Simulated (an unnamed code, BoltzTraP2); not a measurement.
# ZrC (invented, zincblende type): band edges, effective masses and transport, part 2 of 3

Wanted: the gap, valleys, effective masses and constant-relaxation-time transport of ZrC (invented, zincblende type).

unnamed code; DFT PBE, scalar-relativistic, plane waves, PAW.

So far, gap on the ground-state mesh (eV): step 2 (a first look on a coarse mesh) 0.587; step 3 (relaxing cell and atoms) 0.543.

**4. Relaxation**

Gaps and masses hang on the geometry, which is therefore relaxed at this level first.

Contents of input.yaml:

```yaml
crystal:
  lattice:
    - [0.0, 2.544449407, 2.544449407]
    - [2.544449407, 0.0, 2.544449407]
    - [2.544449407, 2.544449407, 0.0]
  atoms:
    - { symbol: Zr, position: [0.0, 0.0, 0.0] }
    - { symbol: C, position: [0.75, 0.75, 0.75] }
kpoints:
  mp_grid: { grid: [12, 12, 12] }
hamiltonian:
  xc: pbe
scf:
  occupations: { method: gaussian, width: 0.02 }
output:
  forces: true
  stress: true
  eigenvalues: true
  write_density: true
  write_potential: true
  elf: true
  volumetric_format: npy
relax:
  adjacent_minimum: "off"
  f_tol: 0.005
  max_steps: 80
  cell: { stress_tol: 0.05 }
```

On the command line:

```
> dft run input.yaml --threads 2 --pin off --max-ram 5120MiB --backend cpu --events-out ev --progress --plain --runs-dir out
```

Numbers of over 12 decimals in the logs are rounded to 6 here.

Log:

```text
[...]
Crystal: 2 atoms, lattice volume = 32.947 Å³
Basis set: ecut = 420 eV, 645 PW (Γ), exchange–correlation on 50×50×50 points (8 copies of the dense FFT grid, shifted against one another)
Bands: 12, of which v1, the nominal top of the filled ones, is band 8 counted from 1 (7 counted from 0)
Symmetry: 24 space group operations
[...]
k-points: 72 of 1728 (time reversal used)
[...]
SCF iter   1: F=—  HF=-4435.271162 eV  |F-HF|=—  |Δ(HF+E_count)|=         —  Δρ=1.02e-2  dr2=5.54e-2  ethr=1.77e-3  ⟨swp⟩=5.2  Hψ=4415  notcnv=0
[...]
SCF iter   6: F=-4435.260014 eV  HF=-4435.260014 eV  |F-HF|=7.27e-10  |Δ(HF+E_count)|=   2.14e-8  Δρ=2.71e-6  dr2=2.05e-9  ethr=5.02e-10  ⟨swp⟩=5.6  Hψ=4733  notcnv=0
SCF 1 converged in 6 iterations: F = -4435.260014 eV  dr2 = 2.05e-9
[...]
relax step   1: F+E_penalty+E_count = -4435.26001409 eV  Δ(F+E_penalty+E_count) = +0.000e0 eV  max|allowed force component| = 4.071e-16 eV/Å  Δτ_max = 0.0000 Å  P = +0.144 GPa  Ω = 32.947 Å³  (6 SCF iters, dr2 threshold 1.00e-7 eV, accepted)
Crystal: 2 atoms, lattice volume = 32.991 Å³
[...]
SCF iter   6: F=-4435.259981 eV  HF=-4435.259981 eV  |F-HF|=9.09e-13  |Δ(HF+E_count)|=    0.00e0  Δρ=2.09e-8  dr2=8.51e-14  ethr=1.00e-12  ⟨swp⟩=4.0  Hψ=3375  notcnv=0
SCF 2 converged in 6 iterations: F = -4435.259981 eV  dr2 = 8.51e-14
relax step   2: F+E_penalty+E_count = -4435.25998099 eV  Δ(F+E_penalty+E_count) = +3.310e-5 eV  max|allowed force component| = 1.342e-16 eV/Å  Δτ_max = 0.0000 Å  P = -0.054 GPa  Ω = 32.991 Å³  energy of the carried Pulay correction = -4.548e-5 eV  (6 SCF iters, accepted)
Crystal: 2 atoms, lattice volume = 32.979 Å³
[...]
SCF iter   7: F=-4435.259995 eV  HF=-4435.259995 eV  |F-HF|=1.82e-12  |Δ(HF+E_count)|=  3.64e-12  Δρ=2.36e-9  dr2=1.10e-15  ethr=1.00e-12  ⟨swp⟩=3.0  Hψ=2851  notcnv=0
SCF 3 converged in 7 iterations: F = -4435.259995 eV  dr2 = 1.10e-15
relax step   3: F+E_penalty+E_count = -4435.25999543 eV  Δ(F+E_penalty+E_count) = -1.443e-5 eV  max|allowed force component| = 1.295e-16 eV/Å  Δτ_max = 0.0000 Å  P = -0.000 GPa  Ω = 32.979 Å³  energy of the carried Pulay correction = -3.308e-5 eV  (7 SCF iters, accepted)
[...]
SCF iter   1: F=—  HF=-4435.260028 eV  |F-HF|=—  |Δ(HF+E_count)|=         —  Δρ=2.82e-6  dr2=3.73e-10  ethr=5.03e-8  ⟨swp⟩=3.7  Hψ=7103  notcnv=0
eigensolver tolerance schedule: the retry pair's looser diagonalisation over-reported the residual by 21565.46 of it (diagonalisation noise at 0.54 of the residual, at the tolerance the schedule requests for it); recorded, not acted on — ethr = c·dr2/N_el stays at c = 1.0e-1
[...]
SCF iter   2: F=—  HF=-4435.260025 eV  |F-HF|=—  |Δ(HF+E_count)|=   3.59e-6  Δρ=1.37e-6  dr2=1.11e-10  ethr=2.33e-12  ⟨swp⟩=2.9  Hψ=1725  notcnv=0
[...]
SCF iter   8: F=-4435.260025 eV  HF=-4435.260025 eV  |F-HF|=1.82e-12  |Δ(HF+E_count)|=  1.82e-12  Δρ=2.93e-10  dr2=1.70e-17  ethr=1.00e-12  ⟨swp⟩=1.9  Hψ=2378  notcnv=0
SCF 4 converged in 8 iterations: F = -4435.260025 eV  dr2 = 1.70e-17
relax step   4: F+E_penalty+E_count = -4435.26002467 eV  Δ(F+E_penalty+E_count) = -2.924e-5 eV  max|allowed force component| = 1.249e-16 eV/Å  Δτ_max = 0.0000 Å  P = +0.001 GPa  Ω = 32.979 Å³  stress off target by 1.24e-3 GPa  SCF on the basis re-selected at this cell (its energy is not comparable with the rows above)  (8 SCF iters)
basis re-selected at this cell: Δ(F+E_penalty+E_count) = -2.924e-5 eV, ΔP = +0.001 GPa vs the last step (what re-selecting the basis moved, of the pressure what is left beyond the Pulay correction that the steps carried, after the strain that the cell walked since its last selection, with what the two solves' SCF thresholds leave and, on support functions, any second-order correction that the steps lacked; it is no m [...]
SCF converged after 8 iterations
Free energy (F): -4435.260025 eV
[...]
Internal energy: -4435.260025 eV  (E = F + TS)
E sigma→0 (E₀):  -4435.260025 eV
Fermi energy:    10.950743 eV
[...]
--- Stress (GPa, compression-positive) ---
        0.001235      -0.000000      -0.000000
       -0.000000       0.001235       0.000000
       -0.000000      -0.000000       0.001235
  P = ⅓ Tr σ = 0.0012 GPa (0.012 kbar)
--- Band table (eV; the first three rows and the last of 72) ---
  k-point 0: bands = [... 4 lower, 0.8564, 8.4210, 8.4210, 8.4210, 13.7611, 13.7611, 14.0466, 19.0832]
  k-point 1: bands = [... 4 lower, 0.9503, 8.3026, 8.4777, 8.4777, 13.6815, 13.6815, 14.3573, 18.8992]
  k-point 2: bands = [... 4 lower, 1.2025, 8.0707, 8.6245, 8.6245, 13.5398, 13.5398, 15.0778, 18.5340]
  k-point 71: bands = [... 4 lower, 2.5439, 8.0876, 9.3522, 10.6463, 11.2148, 13.7242, 15.2665, 16.4724]
--- Relaxed structure (3 steps of the walk, 3 accepted, 1 SCFs on fresh bases) ---
[...]
cell:  # Å, volume = 32.9788 Å³
    - [0, 2.545275, 2.545275]
    - [2.545275, 0, 2.545275]
    - [2.545275, 2.545275, 0]
  atoms:
    - { symbol: Zr, position: [0, 0, 0] }
    - { symbol: C, position: [0.750000, 0.750000, 0.750000] }
```

It took 6 s on 2 threads of Arm Neoverse V2, shared host; peak memory 0.34 GiB; 12 s of CPU time.

Little changed from the start: no atom moved by 0.005 Å and no cell edge by 0.1 %.

Numbers from this step:

```
free energy                         : -4435.2600 eV
pressure                            : 0.001235 GPa
energy per atom                     : -2217.6300 eV
volume per atom                     : 16.49 Å³
CBM k                               : 0, 0.4167, -0.4167
gap on the ground-state mesh        : 0.4901 eV
direct gap on the ground-state mesh : 0.5686 eV
```

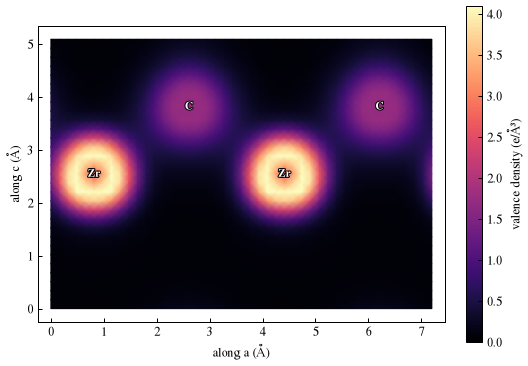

Valence density in the ac plane of a cell with a along [110], b along [-110] and c along [001] of the cube at fractional y = 0.500, with atoms of Zr and C within 0.2 Å of it. It is the smooth field of the valence electrons, not physical close to the nuclei. The map starts off the cell's origin, so that atoms lie inside it.

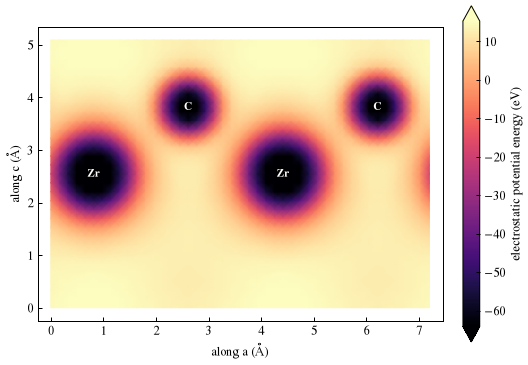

Electrostatic potential energy in the ac plane of a cell with a along [110], b along [-110] and c along [001] of the cube at fractional y = 0.500, with atoms of Zr and C within 0.2 Å of it. With pseudopotentials it is smooth inside the atoms' cores, unlike the true potential. The map starts off the cell's origin, so that atoms lie inside it.

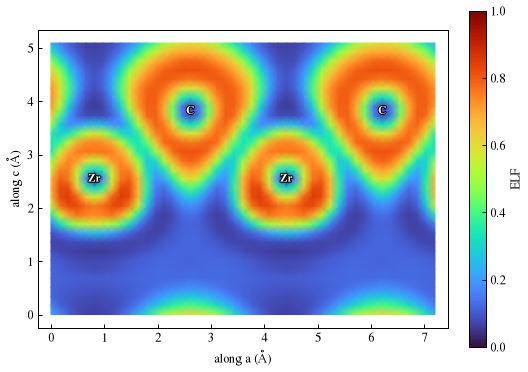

ELF in the ac plane of a cell with a along [110], b along [-110] and c along [001] of the cube at fractional y = 0.500, with atoms of Zr and C within 0.2 Å of it. It is the smooth field of the valence electrons, not physical close to the nuclei. The map starts off the cell's origin, so that atoms lie inside it.

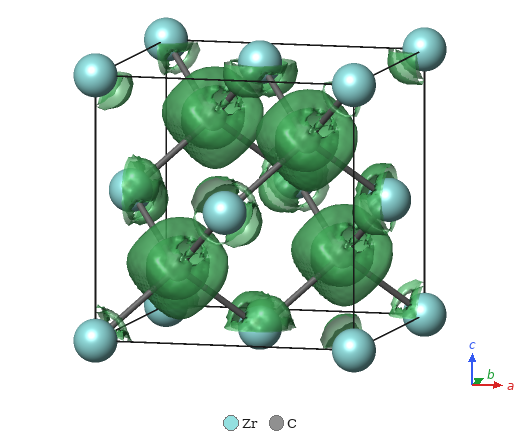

Surface of ELF = 0.77. Bonds to atoms that aren't drawn are left out.

**5. Tight relaxation**

The runs that follow take small differences, which need a base closer to rest than an ordinary relaxation gives.

Contents of input.yaml:

```yaml
crystal:
  lattice:
    - [0.0, 2.5452753971, 2.5452753971]
    - [2.5452753971, 0.0, 2.5452753971]
    - [2.5452753971, 2.5452753971, 0.0]
  atoms:
    - { symbol: Zr, position: [0.0, 0.0, 0.0] }
    - { symbol: C, position: [0.75, 0.75, 0.75] }
kpoints:
  mp_grid: { grid: [12, 12, 12] }
hamiltonian:
  xc: pbe
scf:
  occupations: { method: fixed }
output:
  forces: true
  stress: true
  eigenvalues: true
relax:
  adjacent_minimum: "off"
  f_tol: 0.001
  max_steps: 60
  cell: { stress_tol: 0.01 }
```

Log:

```text
[...]
Crystal: 2 atoms, lattice volume = 32.979 Å³
Basis set: ecut = 420 eV, 645 PW (Γ), exchange–correlation on 50×50×50 points (8 copies of the dense FFT grid, shifted against one another)
Bands: 12, of which v1, the nominal top of the filled ones, is band 8 counted from 1 (7 counted from 0)
Symmetry: 24 space group operations
[...]
k-points: 72 of 1728 (time reversal used)
[...]
k-point 71: bands = [... 4 lower, 2.5439, 8.0876, 9.3522, 10.6463, 11.2148, 13.7242, 15.2665, 16.4724]
--- Relaxed structure (1 steps of the walk, 1 accepted, 1 SCFs on fresh bases) ---
[...]
cell:  # Å, volume = 32.9788 Å³
    - [0.0, 2.5452753971, 2.5452753971]
    - [2.5452753971, 0.0, 2.5452753971]
    - [2.5452753971, 2.5452753971, 0.0]
  atoms:
    - { symbol: Zr, position: [0.0, 0.0, 0.0] }
    - { symbol: C, position: [0.75, 0.75, 0.75] }
[key lines of the parts left out:]
SCF converged after 6 iterations
Free energy (F): -4435.260025 eV
Fermi energy:    10.705995 eV
P = ⅓ Tr σ = 0.0012 GPa (0.012 kbar)
```

The job ended after 3.1 s (2 threads; peak memory 0.33 GiB; 6 s of CPU time).

Little changed from the start: no atom moved by 0.005 Å and no cell edge by 0.1 %.

Numbers from this step:

```
pressure : 0.001236 GPa
```

**6. Band mesh and path**

Transport needs the bands over the whole zone. They are solved at fixed density on 22×22×22 points, with empty bands.

input.yaml, the sections that differ from step 5:

```yaml
kpoints:
  mp_grid: { grid: [12, 12, 12] }
  band_path:
    path:
      - [[0.0, 0.0, 0.0], [-0.5, -0.5, 0.0], [-0.375, -0.375, 0.25]]
      - [[-0.375, 0.0, 0.375], [0.0, 0.0, 0.0], [0.0, 0.0, 0.5], [-0.5, -0.25, 0.25], [-0.5, -0.5, 0.0]]
    npoints: 8
scf:
  occupations: { method: gaussian, width: 0.01 }
  n_extra_bands: 8
output:
  eigenvalues: true
  boltztrap: { nscf_kmesh: [22, 22, 22] }
checkpoint:
  read: start.run
  write: ck
  compress: false
  write_wavefunctions: false
  write_every: 100000
# crystal, hamiltonian: as in step 5
# relax: removed
```

Log:

```text
Warning: checkpoint.read: basis.xc_grid differs: saved 2, current 1 (points along each axis for each point of the dense box; where the key is left out runs that use forces, runs that use the stress, dielectric runs by a finite field, finite-displacement phonons, runs of phonons.displacement_patterns under a GGA or a meta-GGA, phonons by method: dfpt, dielectric runs by the response, runs on support functions, runs on [...]
[...]
Crystal: 2 atoms, lattice volume = 32.979 Å³
Basis set: ecut = 420 eV, 645 PW (Γ)
Bands: 16, of which v1, the nominal top of the filled ones, is band 8 counted from 1 (7 counted from 0)
Symmetry: 24 space group operations
[...]
k-points: 72 of 1728 (time reversal used)
[...]
SCF iter   6: F=-4435.260030 eV  HF=-4435.260030 eV  |F-HF|=2.73e-12  |Δ(HF+E_count)|=  9.09e-13  Δρ=3.86e-8  dr2=3.52e-13  ethr=1.00e-12  ⟨swp⟩=1.0  Hψ=2592  notcnv=0
SCF 1 converged in 6 iterations: F = -4435.260030 eV  dr2 = 3.52e-13
[...]
NSCF: frozen V_eff on 50 k-points
[...]
SCF converged after 6 iterations
Free energy (F): -4435.260030 eV
[...]
Internal energy: -4435.260030 eV  (E = F + TS)
E sigma→0 (E₀):  -4435.260030 eV
Fermi energy:    10.950955 eV
[...]
--- Band table (eV; the first three rows and the last of 72) ---
  k-point 0: bands = [... 4 lower, 0.8564, 8.4210, 8.4210, 8.4210, 13.7611, 13.7611, 14.0466, 19.0833, ... 4 higher]
  k-point 1: bands = [... 4 lower, 0.9503, 8.3026, 8.4777, 8.4777, 13.6815, 13.6815, 14.3573, 18.8992, ... 4 higher]
  k-point 2: bands = [... 4 lower, 1.2025, 8.0707, 8.6245, 8.6245, 13.5398, 13.5398, 15.0778, 18.5340, ... 4 higher]
  k-point 71: bands = [... 4 lower, 2.5439, 8.0876, 9.3522, 10.6463, 11.2148, 13.7242, 15.2665, 16.4724, ... 4 higher]
```

Elapsed: 6.4 s, on 2 threads; peak memory 0.33 GiB.

Electronic bands along the path, in eV, zero at the Fermi level of the run; v1 is the highest filled band, c1 the lowest empty one:

| point | v3 | v2 | v1 | c1 | c2 | c3 | c4 |
| --- | --- | --- | --- | --- | --- | --- | --- |
| Γ | -2.53 | -2.53 | -2.53 | 2.81 | 2.81 | 3.10 | 8.13 |
| X | -3.89 | -0.24 | -0.24 | 0.39 | 4.20 | 4.36 | 4.92 |
| U | -3.22 | -0.85 | -0.79 | 0.36 | 3.21 | 3.96 | 6.21 |
| jump to K | -3.22 | -0.85 | -0.79 | 0.36 | 3.21 | 3.96 | 6.21 |
| Γ | -2.53 | -2.53 | -2.53 | 2.81 | 2.81 | 3.10 | 8.13 |
| L | -2.56 | -1.93 | -1.93 | 3.43 | 3.49 | 3.49 | 6.32 |
| W | -2.86 | -1.60 | -0.30 | 0.26 | 2.77 | 4.32 | 5.52 |
| X | -3.89 | -0.24 | -0.24 | 0.39 | 4.20 | 4.36 | 4.92 |

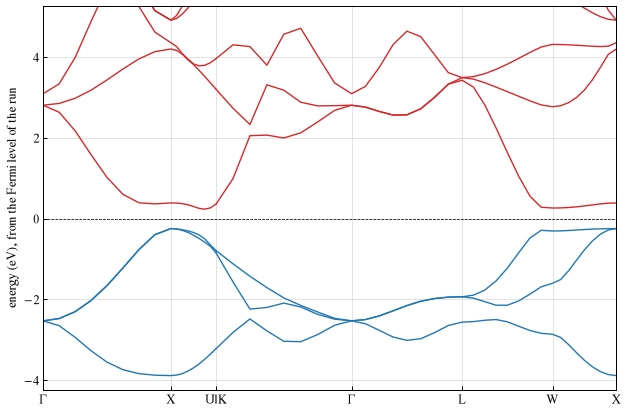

Electronic bands along the path; lines of filled and empty bands in two colours.

On this path the gap is indirect, 0.48 eV, with the valence top at X and the conduction bottom between X and U. The least direct gap is 0.57 eV.

**7. Locating the extrema**

An extremum need not lie on a mesh point. Small steps around each candidate give slope and curvature, and a Newton step moves towards the true extremum.

input.yaml, the sections that differ from step 6:

```yaml
kpoints:
  mp_grid: { grid: [12, 12, 12] }
output:
  eigenvalues: true
  eigenstates:
    kpoints:
      - [0.0, 0.409090909, -0.409090909]
      - [0.0, 0.428773305, -0.389408514]
      - [0.019682396, 0.409090909, -0.389408514]
      - [0.019682396, 0.428773305, -0.409090909]
      - [0.013917555, 0.423008464, -0.381255798]
      - [-0.013917555, 0.423008464, -0.409090909]
      - [0.013917555, 0.43692602, -0.395173354]
      - [-0.013917555, 0.409090909, -0.395173354]
      [... 49 more points cut here ...]
# crystal, hamiltonian, scf, checkpoint: as in step 6
```

Log:

```text
[...]
Crystal: 2 atoms, lattice volume = 32.979 Å³
Basis set: ecut = 420 eV, 645 PW (Γ)
Bands: 16, of which v1, the nominal top of the filled ones, is band 8 counted from 1 (7 counted from 0)
Symmetry: 24 space group operations
[...]
k-points: 72 of 1728 (time reversal used)
[...]
SCF iter   6: F=-4435.260030 eV  HF=-4435.260030 eV  |F-HF|=2.73e-12  |Δ(HF+E_count)|=  9.09e-13  Δρ=3.86e-8  dr2=3.52e-13  ethr=1.00e-12  ⟨swp⟩=1.0  Hψ=2592  notcnv=0
SCF 1 converged in 6 iterations: F = -4435.260030 eV  dr2 = 3.52e-13
[...]
SCF converged after 6 iterations
Free energy (F): -4435.260030 eV
[...]
Internal energy: -4435.260030 eV  (E = F + TS)
E sigma→0 (E₀):  -4435.260030 eV
Fermi energy:    10.950955 eV
[...]
--- Band table (eV; the first three rows and the last of 72) ---
  k-point 0: bands = [... 4 lower, 0.8564, 8.4210, 8.4210, 8.4210, 13.7611, 13.7611, 14.0466, 19.0833, ... 4 higher]
  k-point 1: bands = [... 4 lower, 0.9503, 8.3026, 8.4777, 8.4777, 13.6815, 13.6815, 14.3573, 18.8992, ... 4 higher]
  k-point 2: bands = [... 4 lower, 1.2025, 8.0707, 8.6245, 8.6245, 13.5398, 13.5398, 15.0778, 18.5340, ... 4 higher]
  k-point 71: bands = [... 4 lower, 2.5439, 8.0876, 9.3522, 10.6463, 11.2148, 13.7242, 15.2665, 16.4724, ... 4 higher]
```

The job ended after 2.5 s (2 threads; peak memory 0.32 GiB).

**8. Locating the extrema**

input.yaml, the sections that differ from step 7:

```yaml
output:
  eigenvalues: true
  eigenstates:
    kpoints:
      - [0.0, 0.407376762, -0.407376762]
      - [0.0, 0.413937561, -0.400815964]
      - [0.006560799, 0.407376762, -0.400815964]
      - [0.006560799, 0.413937561, -0.407376762]
      - [0.004639185, 0.412015947, -0.398098392]
      - [-0.004639185, 0.412015947, -0.407376762]
      - [0.004639185, 0.416655132, -0.402737577]
      - [-0.004639185, 0.407376762, -0.402737577]
      [... 49 more points cut here ...]
# crystal, kpoints, hamiltonian, scf, checkpoint: as in step 7
```

Log:

```text
[...]
Crystal: 2 atoms, lattice volume = 32.979 Å³
Basis set: ecut = 420 eV, 645 PW (Γ)
Bands: 16, of which v1, the nominal top of the filled ones, is band 8 counted from 1 (7 counted from 0)
Symmetry: 24 space group operations
[...]
k-points: 72 of 1728 (time reversal used)
[...]
--- Band table (eV; the first three rows and the last of 72) ---
  k-point 0: bands = [... 4 lower, 0.8564, 8.4210, 8.4210, 8.4210, 13.7611, 13.7611, 14.0466, 19.0833, ... 4 higher]
  k-point 1: bands = [... 4 lower, 0.9503, 8.3026, 8.4777, 8.4777, 13.6815, 13.6815, 14.3573, 18.8992, ... 4 higher]
  k-point 2: bands = [... 4 lower, 1.2025, 8.0707, 8.6245, 8.6245, 13.5398, 13.5398, 15.0778, 18.5340, ... 4 higher]
  k-point 71: bands = [... 4 lower, 2.5439, 8.0876, 9.3522, 10.6463, 11.2148, 13.7242, 15.2665, 16.4724, ... 4 higher]
[key lines of the parts left out:]
SCF converged after 6 iterations
Free energy (F): -4435.260030 eV
Fermi energy:    10.950955 eV
```

The job ended after 2.5 s (2 threads; peak memory 0.32 GiB).

**9. Curvature at the band edges**

Central differences along 13 directions give the curvature at each extremum. Two step lengths are used, which the caption names.

input.yaml, the sections that differ from step 8:

```yaml
output:
  eigenvalues: true
  eigenstates:
    kpoints:
      - [0.0, 0.407019189, -0.407019189]
      - [0.0, 0.410259934, -0.403778444]
      - [0.003240745, 0.407019189, -0.403778444]
      - [0.003240745, 0.410259934, -0.407019189]
      - [0.002291553, 0.409310742, -0.402436083]
      - [-0.002291553, 0.409310742, -0.407019189]
      - [0.002291553, 0.411602295, -0.404727636]
      - [-0.002291553, 0.407019189, -0.404727636]
      [... 204 more points cut here ...]
# crystal, kpoints, hamiltonian, scf, checkpoint: as in step 8
```

Log:

```text
[...]
Crystal: 2 atoms, lattice volume = 32.979 Å³
Basis set: ecut = 420 eV, 645 PW (Γ)
Bands: 16, of which v1, the nominal top of the filled ones, is band 8 counted from 1 (7 counted from 0)
Symmetry: 24 space group operations
[...]
k-points: 72 of 1728 (time reversal used)
[...]
SCF iter   6: F=-4435.260030 eV  HF=-4435.260030 eV  |F-HF|=2.73e-12  |Δ(HF+E_count)|=  9.09e-13  Δρ=3.86e-8  dr2=3.52e-13  ethr=1.00e-12  ⟨swp⟩=1.0  Hψ=2592  notcnv=0
SCF 1 converged in 6 iterations: F = -4435.260030 eV  dr2 = 3.52e-13
[...]
SCF converged after 6 iterations
Free energy (F): -4435.260030 eV
[...]
Internal energy: -4435.260030 eV  (E = F + TS)
E sigma→0 (E₀):  -4435.260030 eV
Fermi energy:    10.950955 eV
[...]
--- Band table (eV; the first three rows and the last of 72) ---
  k-point 0: bands = [... 4 lower, 0.8564, 8.4210, 8.4210, 8.4210, 13.7611, 13.7611, 14.0466, 19.0833, ... 4 higher]
  k-point 1: bands = [... 4 lower, 0.9503, 8.3026, 8.4777, 8.4777, 13.6815, 13.6815, 14.3573, 18.8992, ... 4 higher]
  k-point 2: bands = [... 4 lower, 1.2025, 8.0707, 8.6245, 8.6245, 13.5398, 13.5398, 15.0778, 18.5340, ... 4 higher]
  k-point 71: bands = [... 4 lower, 2.5439, 8.0876, 9.3522, 10.6463, 11.2148, 13.7242, 15.2665, 16.4724, ... 4 higher]
```

Run time: 4.6 s. Hardware: 2 threads; peak memory 0.32 GiB.

This step gave:

* gap: 0.4806 eV
* least direct gap at the extrema: 0.5627 eV

Principal masses from central differences at 0.008 and 0.03 1/Å; none where several bands meet, where no mass tensor could be fitted or where the gap at the point is too small for a parabola; further search points (duplicates, points on the flank of a listed extremum, points without a mass tensor) are left out. Band extrema:

| band | point | k1 | k2 | k3 | valleys in the zone | degeneracy | E - E_VBM (eV) | direct gap there (eV) | m1 (m_e) | m2 (m_e) | m3 (m_e) | DOS mass of one valley (m_e) | conductivity mass (m_e) | non-parabolicity (1/eV) |
| --- | --- | --- | --- | --- | --- | --- | --- | --- | --- | --- | --- | --- | --- | --- |
| conduction | (0.09,-0.56,-0.35) | 0.0888 | 0.4418 | -0.353 | 24 | 1 | 0.4806 | 0.5627 | 0.2 | 0.365 | 11.4 | 0.94 | 0.383 | - |
| conduction | Γ-X 0.83 | 0 | 0.4169 | 0.4169 | 6 | 1 | 0.6071 | 0.8614 | 0.473 | 0.473 | 1.78 | 0.735 | 0.626 | - |
| valence | X | 0 | -0.5 | -0.5 | 3 | 2 | 0 | 0.6352 | - | - | - | - | - | - |

Cartesian directions of the cell. Directional masses, by row:

| band | point | branch from the edge | offset from the edge (eV) | m along 100 (m_e) | m along 010 (m_e) | m along 001 (m_e) | m along 110 (m_e) | m along 101 (m_e) | m along 011 (m_e) | m along 111 (m_e) |
| --- | --- | --- | --- | --- | --- | --- | --- | --- | --- | --- |
| conduction | (0.09,-0.56,-0.35) | 1 | 0 | 0.2 | 2.2 | 0.421 | 0.366 | 0.271 | 2.03 | 0.498 |
| conduction | Γ-X 0.83 | 1 | 0 | 1.72 | 0.472 | 0.472 | 0.75 | 0.75 | 0.472 | 0.63 |
| valence | X | 1 | 0 | 0.574 | 18 | 18 | 1.12 | 1.12 | 1.58 | 0.984 |
| valence | X | 2 | 0 | 0.574 | 0.65 | 0.65 | 0.609 | 0.609 | 1.04 | 0.821 |

The refined gap is 0.481 eV, 9 meV under the value on the ground-state mesh, which misses an extremum.

[end of part 2 of 3]

[Launcher and loader lines and one remark on files are left out of these logs.]

[Logs are printed without paths, hosts, clocks, repeated set-up lines and the standing remarks that a program may print on its own settings, such as how far it seeks lower states.]

[Hosts, paths, dates, database ids (printed as entryN), source tags and the programs' standing remarks are cut or masked in the printed files.]
